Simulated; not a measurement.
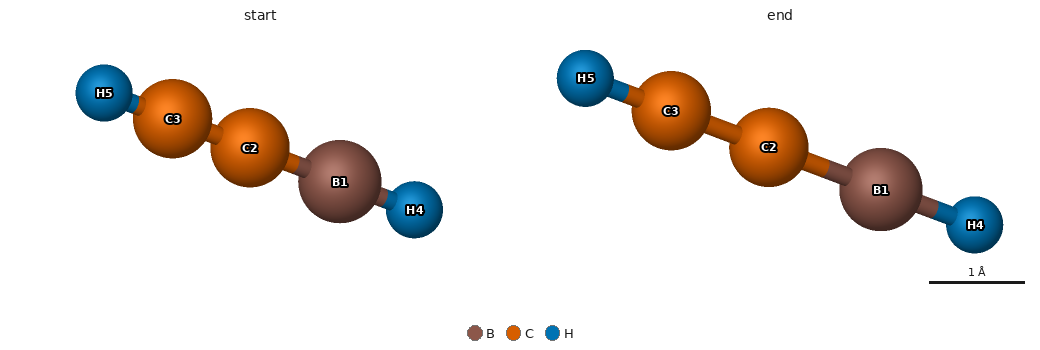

The structure of C₂H₂B (charge +1) before (left) and after (right) a relaxation, at one scale.

A ball-and-stick model, seen at a tilt.

Theory: RKS PBE-D4/def2-SVP.

The input:
```yaml
crystal:
  periodic: [false, false, false]
  atoms:
    - {symbol: B, position_ang: [-0.767634, 0.609464, 0.416572]}
    - {symbol: C, position_ang: [0.055984, -0.045719, -0.031485]}
    - {symbol: C, position_ang: [0.766686, -0.608952, -0.417092]}
    - {symbol: H, position_ang: [-1.450777, 1.153642, 0.789026]}
    - {symbol: H, position_ang: [1.395742, -1.108435, -0.757021]}
basis:
  gaussian: {orbitals: def2-SVP}
total_charge: 1
hamiltonian: {xc: pbe, dispersion: d4}
relax: {f_tol: 0.03, max_steps: 250}
```

Run as
```bash
dft run in.yaml --threads 2 --pin off --events-out ev --progress --plain --max-ram 4352MiB
```

Summarise the run.

The energy falls by 10.574 eV in 5 geometry steps. Largest force component: 25 eV/Å at the start, 0.01 eV/Å at the end. The largest move after the best rigid fit is that of H4, 0.51 Å. By element the largest moves are H 0.51 Å, C 0.27 Å, B 0.27 Å. Some distances before and after: B1–C3 2.129 → 2.668 Å, B1–C2 1.144 → 1.427 Å, C2–C3 0.985 → 1.242 Å, B1–H4 0.949 → 1.194 Å. The run took 3.4 s on 2 threads of Intel Xeon Platinum 8175M @ 2.50GHz, with other jobs on the host.
